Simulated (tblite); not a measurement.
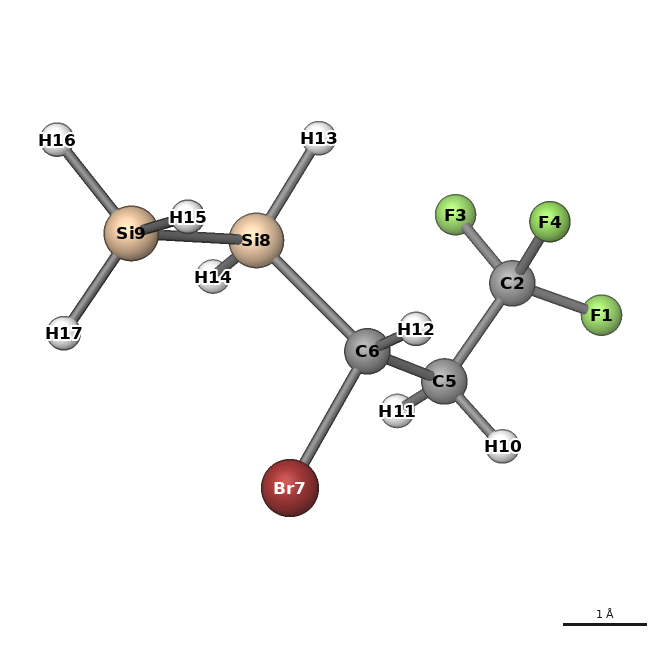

Atoms carry their numbers in the input. The computed structure is the end point of a GFN2-xTB optimisation. A GFN2-xTB frequency run at this geometry shows a minimum.

List the bonds and their lengths.

| bond | length (Å) | order |
| --- | --- | --- |
| F1–C2 | 1.341 | single |
| C2–F3 | 1.342 | single |
| C2–F4 | 1.342 | single |
| C2–C5 | 1.515 | single |
| C5–C6 | 1.520 | single |
| C5–H10 | 1.095 | single |
| C5–H11 | 1.093 | single |
| C6–Br7 | 1.971 | single |
| C6–Si8 | 1.935 | single |
| C6–H12 | 1.091 | single |
| Si8–Si9 | 2.317 | single |
| Si8–H13 | 1.465 | single |
| Si8–H14 | 1.468 | single |
| Si9–H15 | 1.467 | single |
| Si9–H16 | 1.463 | single |
| Si9–H17 | 1.462 | single |

Timing: the GFN2-xTB harmonic vibrations run behind this (17 atoms in its input) needed 1.6 s (wall time) on one thread of Arm Neoverse N1, with a peak memory of 0.18 GiB. The host was shared with other jobs.
